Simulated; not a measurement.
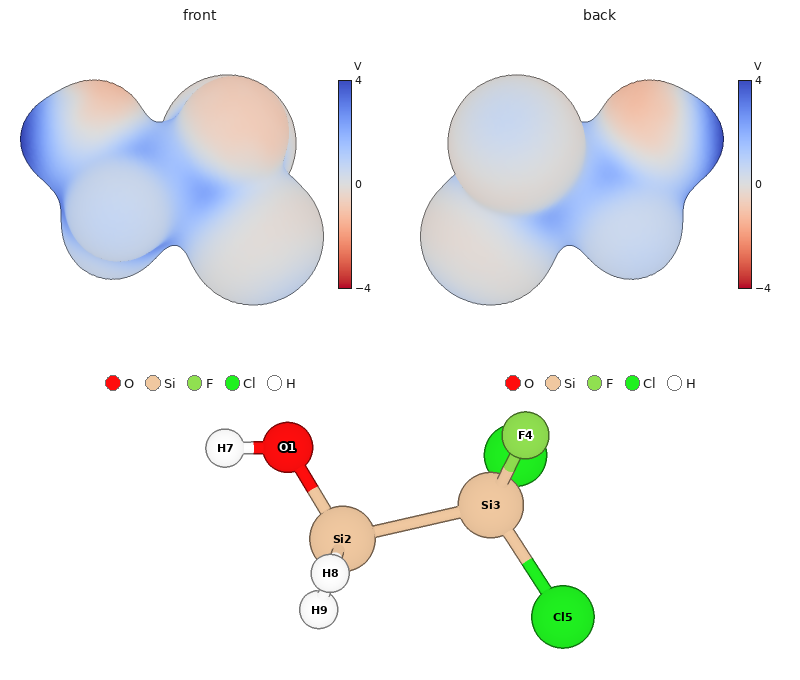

The picture shows: Cl2FH3OSi2 (SMILES O[SiH2][Si](F)(Cl)Cl). The molecular electrostatic potential painted on the density surface at 0.004 e/bohr³, seen from the front and from behind; the colour scale runs from red (negative) to blue (positive). The bare structure is drawn below in the same view.

Geometry: PBE0-D4/def2-TZVP.

All numbers below come from an electronic-structure code, RKS PBE0-D4/def2-TZVPP.

```yaml
atoms:
  - { symbol: O, position_ang: [1.3132, -0.9184, 1.1931] }
  - { symbol: Si, position_ang: [0.2084, -0.9545, -0.0247] }
  - { symbol: Si, position_ang: [-0.4811, 1.2528, -0.3559] }
  - { symbol: F, position_ang: [0.7068, 2.1898, -0.8387] }
  - { symbol: Cl, position_ang: [-1.9007, 1.2789, -1.8228] }
  - { symbol: Cl, position_ang: [-1.2552, 2.0857, 1.3330] }
  - { symbol: H, position_ang: [1.7118, -1.7406, 1.4814] }
  - { symbol: H, position_ang: [0.7786, -1.4755, -1.2975] }
  - { symbol: H, position_ang: [-0.9931, -1.7644, 0.3151] }
```

> Describe the electrostatic potential map.

The most negative region (about −1.1 V) lies over O1, the most positive (about +3.9 V) over H7. Cl5 shows a σ-hole: about +0.6 V at the tip opposite its bond, against about 0.0 V on its flanks. Cl6 shows a σ-hole: about +0.6 V at the tip opposite its bond, against about −0.1 V on its flanks. O1 is a likely acceptor of a hydrogen bond.

Time and hardware: a run of the PBE0-D4/def2-TZVPP single point behind this (9 atoms in its input) needed 5.5 s of wall time on 4 threads of AMD EPYC 7R13. Command: `dft run in.yaml --threads 4 --pin off --events-out ev --progress --plain --max-ram 10444MiB`. The host was shared, and the program was a development build.
